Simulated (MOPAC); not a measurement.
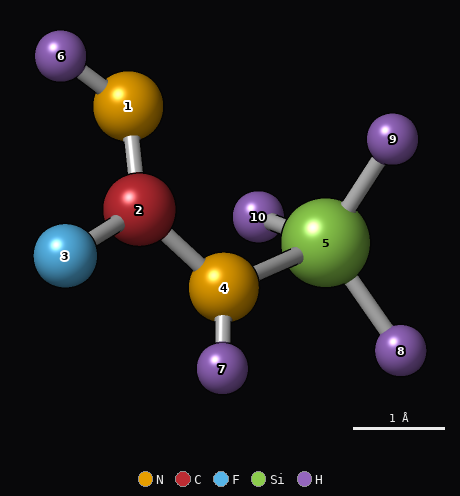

**Figure 1.** The structure (ball-and-stick view, seen at a tilt; atoms are numbered from 1 in the order of the input).

Run report: CH$_{5}$FN$_{2}$Si, property calculation (part 1 of 2)

System: CH$_{5}$FN$_{2}$Si, SMILES N=C(F)N[SiH3].
Method: PM7-, closed shell, COSMO solvent toluene (MOPAC 23.2.5).

The geometry comes from this level: GFN2-xTB.

### Input file (mol.mop)
```
MULLIK VECTORS PI LOCALIZE 1SCF EPS=2.37 PM7- AUX(PRECISION=6) THREADS=1
CH5FN2Si

N     -1.479400 +1     0.732700 +1     0.327970 +1
C     -1.104490 +1    -0.274220 +1    -0.304410 +1
F     -1.967420 +1    -1.122020 +1    -0.965530 +1
N      0.171860 +1    -0.648710 +1    -0.416560 +1
Si     1.397270 +1     0.321960 +1     0.370270 +1
H     -2.475590 +1     0.905240 +1     0.337750 +1
H      0.341630 +1    -1.475170 +1    -0.964520 +1
H      2.614330 +1    -0.413460 +1     0.016610 +1
H      1.134590 +1     0.312420 +1     1.804090 +1
H      1.367210 +1     1.661260 +1    -0.205670 +1
```

Machine: 1 thread of Arm Neoverse N1, 98 GiB of memory available, shared host.

Launch command:
```bash
mopac mol.mop
```

### The program's output
```
MOPAC v23.2.5
PM7- CALCULATION RESULTS

 *  PM7        - The PM7 Hamiltonian to be used
 *  EPS=2.37   - USE COSMO IMPLICIT SOLVATION MODEL
 *  1SCF       - DO 1 SCF AND THEN STOP
 *  THREADS=1  - MULTI-THREADING NOT USED
 *  AUX        - OUTPUT AUXILIARY INFORMATION
 *  VECTORS    - FINAL EIGENVECTORS TO BE PRINTED
 *  LOCALIZE   - LOCALIZED ORBITALS TO BE PRINTED
 *  MULLIK     - THE MULLIKEN ANALYSIS TO BE PERFORMED
 *  PI         - BONDS MATRIX, SPLIT INTO SIGMA-PI-DELL COMPONENTS, TO BE PRINTED
MULLIK VECTORS PI LOCALIZE 1SCF EPS=2.37 PM7- AUX(PRECISION=6) THREADS=1
 CH5FN2Si

   ATOM   CHEMICAL          X               Y               Z
  NUMBER   SYMBOL      (ANGSTROMS)     (ANGSTROMS)     (ANGSTROMS)

     1       N         -1.47940000  *   0.73270000  *   0.32797000  *
     2       C         -1.10449000  *  -0.27422000  *  -0.30441000  *
     3       F         -1.96742000  *  -1.12202000  *  -0.96553000  *
     4       N          0.17186000  *  -0.64871000  *  -0.41656000  *
     5      Si          1.39727000  *   0.32196000  *   0.37027000  *
     6       H         -2.47559000  *   0.90524000  *   0.33775000  *
     7       H          0.34163000  *  -1.47517000  *  -0.96452000  *
     8       H          2.61433000  *  -0.41346000  *   0.01661000  *
     9       H          1.13459000  *   0.31242000  *   1.80409000  *
    10       H          1.36721000  *   1.66126000  *  -0.20567000  *

          CARTESIAN COORDINATES

    NO.       ATOM           X           Y           Z

     1         N         -1.4794      0.7327      0.3280
     2         C         -1.1045     -0.2742     -0.3044
     3         F         -1.9674     -1.1220     -0.9655
     4         N          0.1719     -0.6487     -0.4166
     5        Si          1.3973      0.3220      0.3703
     6         H         -2.4756      0.9052      0.3378
     7         H          0.3416     -1.4752     -0.9645
     8         H          2.6143     -0.4135      0.0166
     9         H          1.1346      0.3124      1.8041
    10         H          1.3672      1.6613     -0.2057

           Empirical Formula: C H5 N2 F Si  =    10 atoms

      MOLECULAR POINT GROUP   :   Cs

      RHF CALCULATION, NO. OF DOUBLY OCCUPIED LEVELS = 15

 -------------------------------------------------------------------------------
 MULLIK VECTORS PI LOCALIZE 1SCF EPS=2.37 PM7- AUX(PRECISION=6) THREADS=1
 CH5FN2Si

     1SCF WAS SPECIFIED, SO BFGS WAS NOT USED
     SCF FIELD WAS ACHIEVED

                              PM7- CALCULATION

          FINAL HEAT OF FORMATION =        -40.11305 KCAL/MOL =    -167.83300 KJ/MOL
          VAN DER WAALS AREA      =        125.22 SQUARE ANGSTROMS

          DIELECTRIC ENERGY       =         -0.14963 EV
          COSMO AREA              =        125.22 SQUARE ANGSTROMS
          COSMO VOLUME            =        114.72 CUBIC ANGSTROMS

          IONIZATION POTENTIAL    =         10.085991 EV
          HOMO LUMO ENERGIES (EV) =        -10.086  0.314
          NO. OF FILLED LEVELS    =         15
          MOLECULAR WEIGHT        =         92.1478         POINT GROUP:  Cs

          MOLECULAR DIMENSIONS (Angstroms)

            Atom       Atom       Distance
            H     8    H     6     5.26777
            F     3    H    10     3.64671
            H     9    H    10     2.29025

          SCF CALCULATIONS        =          2

          WALL-CLOCK TIME         =      0.016 SECONDS
          COMPUTATION TIME        =      0.017 SECONDS

   ATOM   CHEMICAL          X               Y               Z
  NUMBER   SYMBOL      (ANGSTROMS)     (ANGSTROMS)     (ANGSTROMS)

     1       N         -1.47940000  *   0.73270000  *   0.32797000  *
     2       C         -1.10449000  *  -0.27422000  *  -0.30441000  *
     3       F         -1.96742000  *  -1.12202000  *  -0.96553000  *
     4       N          0.17186000  *  -0.64871000  *  -0.41656000  *
     5      Si          1.39727000  *   0.32196000  *   0.37027000  *
     6       H         -2.47559000  *   0.90524000  *   0.33775000  *
     7       H          0.34163000  *  -1.47517000  *  -0.96452000  *
     8       H          2.61433000  *  -0.41346000  *   0.01661000  *
     9       H          1.13459000  *   0.31242000  *   1.80409000  *
    10       H          1.36721000  *   1.66126000  *  -0.20567000  *

                             CARTESIAN COORDINATES

   1    N       -1.479400000     0.732700000     0.327970000
   2    C       -1.104490000    -0.274220000    -0.304410000
   3    F       -1.967420000    -1.122020000    -0.965530000
   4    N        0.171860000    -0.648710000    -0.416560000
   5   Si        1.397270000     0.321960000     0.370270000
   6    H       -2.475590000     0.905240000     0.337750000
   7    H        0.341630000    -1.475170000    -0.964520000
   8    H        2.614330000    -0.413460000     0.016610000
   9    H        1.134590000     0.312420000     1.804090000
  10    H        1.367210000     1.661260000    -0.205670000

           Empirical Formula: C H5 N2 F Si  =    10 atoms

      MOLECULAR POINT GROUP   :   Cs

                EIGENVECTORS

   Root No.       7         8         9        10        11        12        13        14

                 1 a"      7 a'      8 a'      9 a'      2 a"     10 a'      3 a"     11 a'

               -17.057   -16.956   -15.683   -14.453   -14.349   -12.852   -12.695   -11.679

  S   N    1    0.0035    0.0792    0.0188   -0.0864    0.0075   -0.0150    0.0008    0.3333
  Px  N    1   -0.0313   -0.1765    0.3388   -0.1190   -0.0177   -0.0599    0.0345    0.5536
  Py  N    1   -0.1105    0.2253   -0.2622   -0.1062   -0.1890    0.0043    0.2154    0.4087
  Pz  N    1    0.1901    0.1201   -0.1411   -0.0485    0.2940    0.0004   -0.3185    0.3342
  S   C    2   -0.0002    0.0006    0.0381   -0.0104    0.0012    0.0567    0.0003   -0.1215
  Px  C    2   -0.0286    0.1354   -0.1387   -0.2215   -0.0173    0.1168    0.0316    0.0624
  Py  C    2   -0.2272   -0.2161    0.1914    0.0068   -0.2103   -0.0236    0.1819   -0.1320
  Pz  C    2    0.3136   -0.1507    0.1110    0.0197    0.3161    0.0010   -0.2741   -0.0802
  S   F    3   -0.0015   -0.0258    0.0117   -0.0195    0.0017    0.0051    0.0000    0.0009
  Px  F    3   -0.0502    0.5946    0.3841    0.4288    0.0056   -0.0997   -0.0189    0.1771
  Py  F    3   -0.4858   -0.2431   -0.3838   -0.0233    0.2515   -0.0244   -0.1101    0.2940
  Pz  F    3    0.7064   -0.1492   -0.2031   -0.0191   -0.3775   -0.0298    0.1660    0.2154
  S   N    4   -0.0031   -0.0967   -0.0798    0.1086   -0.0088   -0.0270   -0.0009   -0.0340
  Px  N    4   -0.0281   -0.1537    0.1813    0.4142   -0.0800   -0.1382    0.0097    0.1011
  Py  N    4   -0.1199    0.1175   -0.3375    0.3160   -0.3177    0.0541    0.0724   -0.0109
  Pz  N    4    0.1923    0.0523   -0.2142    0.3129    0.3916    0.0246   -0.1049    0.0048
  S  Si    5    0.0144    0.3194   -0.0084   -0.1028    0.0073   -0.0061   -0.0001   -0.0218
  Px Si    5   -0.0035    0.1004    0.1395   -0.2705   -0.0124    0.4999   -0.0498   -0.0431
  Py Si    5   -0.0390    0.1173   -0.0333   -0.3053   -0.2038   -0.4264   -0.3399   -0.0869
  Pz Si    5    0.0692    0.0865   -0.0104   -0.1923    0.3575   -0.2406    0.4940   -0.0652
  x2 Si    5   -0.0026   -0.0012   -0.0215    0.0165    0.0084    0.0783    0.0489    0.0271
  xz Si    5   -0.0258   -0.0280   -0.0134    0.0402   -0.0532   -0.0217    0.0067   -0.0065
  z2 Si    5   -0.0137    0.0121   -0.0001   -0.0182   -0.0001   -0.0679    0.0863   -0.0251
  yz Si    5   -0.0040   -0.0342    0.0211    0.0361    0.0049    0.0259    0.0397    0.0135
  xy Si    5    0.0166   -0.0357   -0.0199    0.0564    0.0273   -0.0678   -0.0182   -0.0228
  S   H    6    0.0107    0.1763   -0.2792    0.0302   -0.0055    0.0421    0.0002   -0.2408
  S   H    7   -0.0075   -0.1148    0.2888   -0.2144    0.0215   -0.0773   -0.0009    0.0077
  S   H    8    0.0086    0.1973    0.0823   -0.1052    0.0104    0.5478    0.0084    0.0258
  S   H    9    0.0425    0.2277   -0.0239   -0.1681    0.2296   -0.2616    0.3909   -0.0735
  S   H   10   -0.0220    0.2300   -0.0208   -0.2052   -0.2000   -0.2482   -0.3983   -0.0714

   Root No.      15        16        17        18        19        20        21        22

                 4 a"     12 a'      5 a"     13 a'     14 a'      6 a"     15 a'     16 a'

               -10.086     0.314     0.983     2.110     2.390     2.554     3.200     4.367

  S   N    1    0.0011    0.0382    0.0001    0.0583    0.0001   -0.0010   -0.2240   -0.2628
  Px  N    1    0.0556   -0.0039    0.0473    0.0705    0.0313    0.0065    0.0555    0.0967
  Py  N    1    0.3411   -0.0696    0.2985    0.1756    0.0980    0.0419    0.2075    0.3603
  Pz  N    1   -0.5119   -0.0439   -0.4471    0.1242    0.0686   -0.0614    0.1446    0.2508
  S   C    2   -0.0006   -0.2747   -0.0017    0.3468    0.1012    0.0023    0.4329    0.0847
  Px  C    2    0.0088   -0.0604   -0.0670   -0.3442   -0.3498   -0.0074    0.3250   -0.4438
  Py  C    2    0.0605    0.1683   -0.4142   -0.2867   -0.1137   -0.0757    0.1438    0.4793
  Pz  C    2   -0.0909    0.1027    0.6222   -0.2271   -0.1128    0.1160    0.1299    0.2722
  S   F    3   -0.0001    0.0374    0.0004   -0.0878   -0.0515    0.0004    0.0166    0.0127
  Px  F    3   -0.0034    0.1786    0.0120   -0.2784   -0.1371    0.0024    0.0039    0.0850
  Py  F    3   -0.0177    0.1290    0.0665   -0.2796   -0.1620    0.0120    0.0228   -0.0151
  Pz  F    3    0.0248    0.1063   -0.0967   -0.2177   -0.1235   -0.0154    0.0159   -0.0008
  S   N    4    0.0022    0.3304    0.0004    0.0760    0.0990   -0.0036   -0.2126    0.1302
  Px  N    4   -0.0656    0.0491    0.0258    0.1760    0.0108    0.0185    0.4259   -0.3312
  Py  N    4   -0.4104    0.1344    0.1655    0.0363    0.0363    0.1017    0.0608   -0.0038
  Pz  N    4    0.6036    0.0946   -0.2421    0.0406    0.0235   -0.1492    0.0915   -0.0384
  S  Si    5   -0.0003   -0.0990   -0.0003    0.0072   -0.0123    0.0005    0.0556   -0.0468
  Px Si    5    0.0089    0.5813    0.0127    0.3648   -0.3206   -0.0590    0.1386   -0.0098
  Py Si    5    0.0514    0.3724    0.0686   -0.0985    0.4265   -0.3717    0.1899   -0.1193
  Pz Si    5   -0.0735    0.3185   -0.0975   -0.0259    0.2580    0.5451    0.1387   -0.0809
  x2 Si    5   -0.0453    0.0345    0.0272   -0.0326    0.0696   -0.0739    0.0155    0.0137
  xz Si    5   -0.0302    0.0662    0.0097    0.0371   -0.0061    0.0562    0.0323   -0.0168
  z2 Si    5   -0.0908   -0.0267    0.0508    0.0324   -0.0806   -0.1068   -0.0270    0.0058
  yz Si    5   -0.0370    0.0383    0.0222   -0.0073    0.0686   -0.0598    0.0508   -0.0358
  xy Si    5    0.0329    0.0795   -0.0132    0.0707   -0.0538   -0.0204    0.0321   -0.0210
  S   H    6   -0.0012   -0.0610   -0.0002   -0.1297   -0.0622    0.0020    0.3239    0.2101
  S   H    7   -0.0014   -0.1959    0.0015   -0.1689   -0.0456    0.0038    0.2813   -0.0080
  S   H    8   -0.0018   -0.1073    0.0008   -0.3304    0.4935   -0.0058   -0.0599   -0.0122
  S   H    9   -0.1519   -0.0975    0.1141    0.0904   -0.2621   -0.4869   -0.1417    0.0878
  S   H   10    0.1537   -0.0946   -0.1162    0.0879   -0.2513    0.4919   -0.1468    0.0881

              NET ATOMIC CHARGES AND DIPOLE CONTRIBUTIONS

  ATOM NO.   TYPE          CHARGE      No. of ELECS.   s-Pop       p-Pop       d-Pop
    1          N          -0.659977        5.6600     1.72350     3.93647
    2          C           0.566543        3.4335     1.05629     2.37717
    3          F          -0.270214        7.2702     1.97379     5.29643
    4          N          -0.646769        5.6468     1.53670     4.11007
    5         Si           0.192459        3.8075     0.91547     2.72403     0.16804
    6          H           0.307274        0.6927     0.69273
    7          H           0.332399        0.6676     0.66760
    8          H           0.059157        0.9408     0.94084
    9          H           0.059315        0.9407     0.94069
   10          H           0.059814        0.9402     0.94019
 DIPOLE           X         Y         Z       TOTAL
 POINT-CHG.     3.346     0.130     0.440     3.377
 HYBRID        -1.536    -1.152    -0.947     2.141
 SUM            1.810    -1.022    -0.508     2.139

          ATOMIC ORBITAL ELECTRON POPULATIONS

     Atom    s        px        py        pz      x^2-y^2     xz        z^2       yz        xy
    1  N   1.72350   1.33134   1.25045   1.35469
    2  C   1.05629   0.78403   0.78730   0.80584
    3  F   1.97379   1.72365   1.74298   1.82980
    4  N   1.53670   1.14422   1.38937   1.57648
    5 Si   0.91547   0.78138   0.94866   0.99398   0.03784   0.02401   0.04630   0.02210   0.03780
    6  H   0.69273
    7  H   0.66760
    8  H   0.94084
    9  H   0.94069
   10  H   0.94019

          SIGMA-PI BOND-ORDER MATRIX

                 S-SIGMA    P-SIGMA      P-PI     S-SIGMA    P-SIGMA      P-PI
                  N  1       N  1       N  1       C  2       C  2       C  2
```
